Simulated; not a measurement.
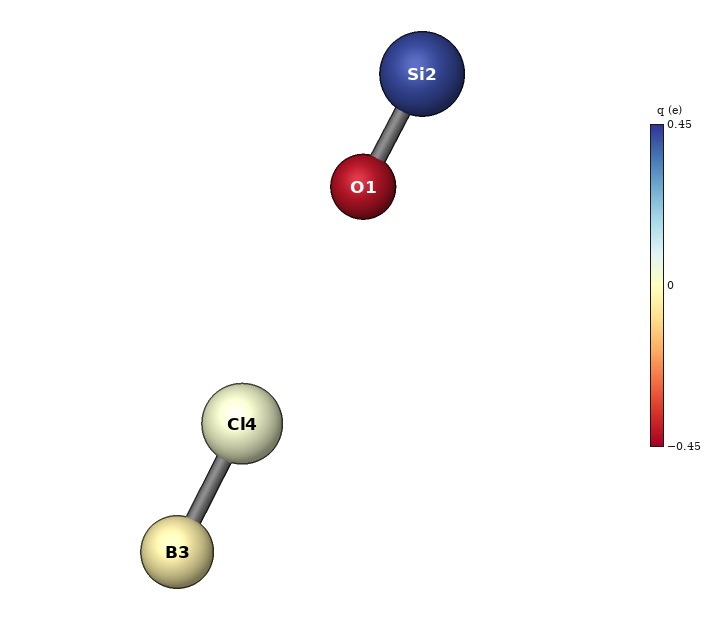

Atoms are coloured by their Mulliken charges. The geometry was computed by an optimisation with PBE0-D4/def2-TZVP. No frequency run is at hand to confirm it as a minimum. Properties computed with RKS PBE0-D4/def2-TZVP.

Give the Mulliken charges atom by atom.

```tsv
atom	value (e)
O1	−0.41
Si2	0.42
B3	−0.04
Cl4	0.03
```

Mulliken values depend strongly on the basis set and can even reverse the polarity of a bond.

The PBE0-D4/def2-TZVP run behind this (4 atoms in its input) took 26 s of wall time on 2 threads of Arm Neoverse V2. The host was shared with other jobs. The program was a development build.
